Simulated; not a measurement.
# Electron transmission: Os chain with two N atoms in line

The transmission of an Os chain with two N atoms in line, at zero bias (PBE). The grey steps count the channels that the perfect lead has open at each energy, the most that could pass. Spin–orbit coupling is left out. Both spins are treated alike.

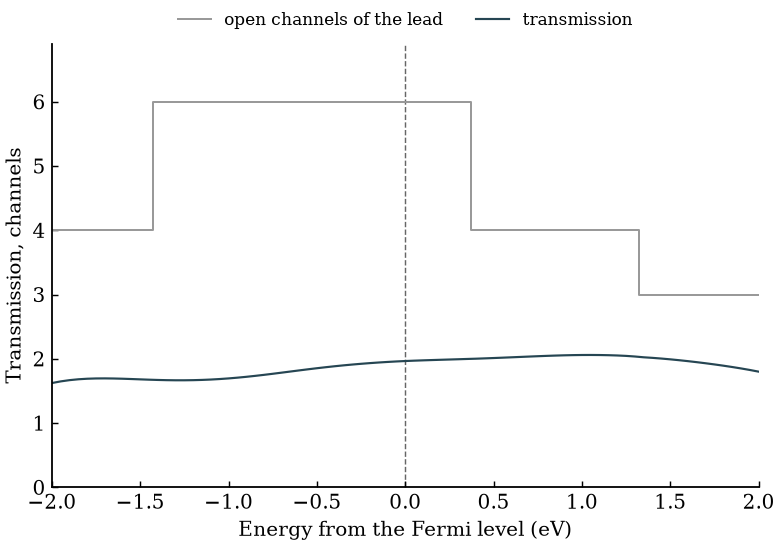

At the Fermi level the lead offers six channels for each spin, of which 1.97 get through. That makes a conductance of 1.97 G₀ (G₀ = 2e²/h). Within this window the smallest share passes near −1.2 eV: 1.7 of six channels. The leads are straight, evenly spaced chains, which a free chain of such atoms needn't be.

Values given without a source come from calculations.

Measured cost: 1.8 min on 4 threads of Arm Neoverse N1, shared host (SCF and transmission, PBE, Os6N, 14 atoms, k-mesh 1×1×3, cutoff 420 eV).
